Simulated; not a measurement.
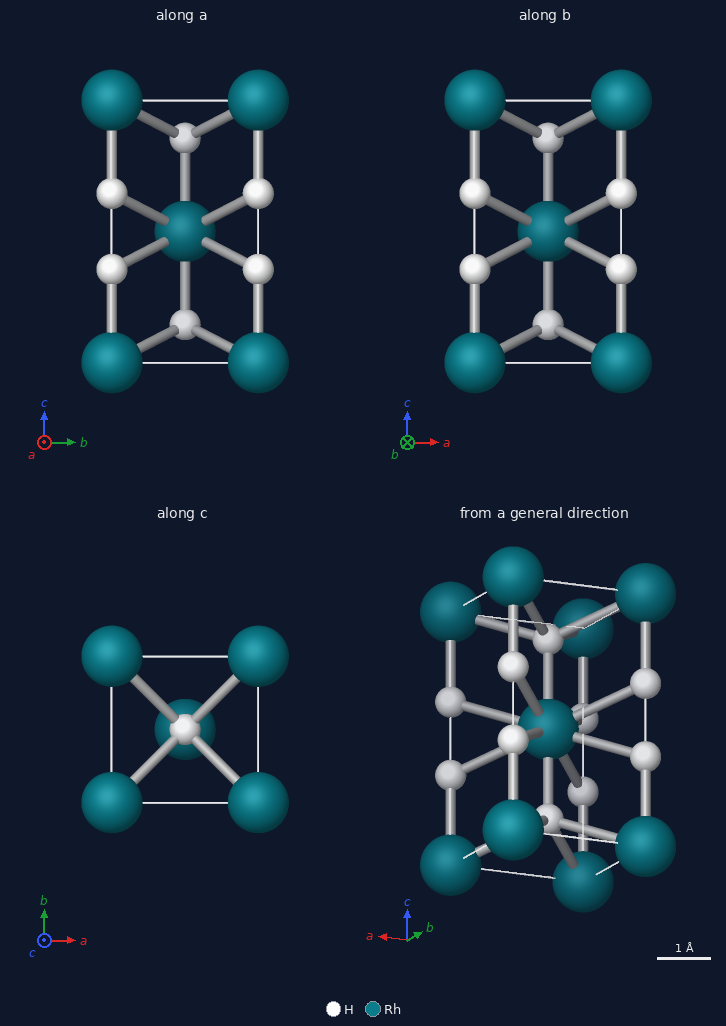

Shown here is a ball-and-stick view of the crystal, taken along the a axis, along the b axis, along the c axis and from a general direction. The lines enclose the conventional unit cell; boundary atoms appear with their images.

The cell measures a = 2.815 Å, b = 2.815 Å, c = 5.046 Å, α = 90.00°, β = 90.00°, γ = 90.00°.

Determine the stoichiometry.

H₂Rh. The cell holds 4 H, 2 Rh, counting shared atoms by their share.

Which Bravais lattice does it have?

Body-centred tetragonal.

Give the space group.

I4/mmm (No. 139), with H on 4e and Rh on 2a.

Which atoms are bonded to Rh?

Each Rh has ten H at about 1.8 to 2.1 Å. Some metal-metal contacts may not be counted.

The structure comes from a textbook structure type filled with these elements (whether it is the usual form wasn't checked). The final geometry of a relaxation with DFT PBE, scalar-relativistic, plane waves, PAW is shown.

Time and hardware: the PBE cell relaxation behind this (3 atoms in its input) needed 64 s of wall time on one thread of Arm Neoverse V2, with a peak memory of 0.51 GiB. The host was shared with other jobs. The program was a development build.
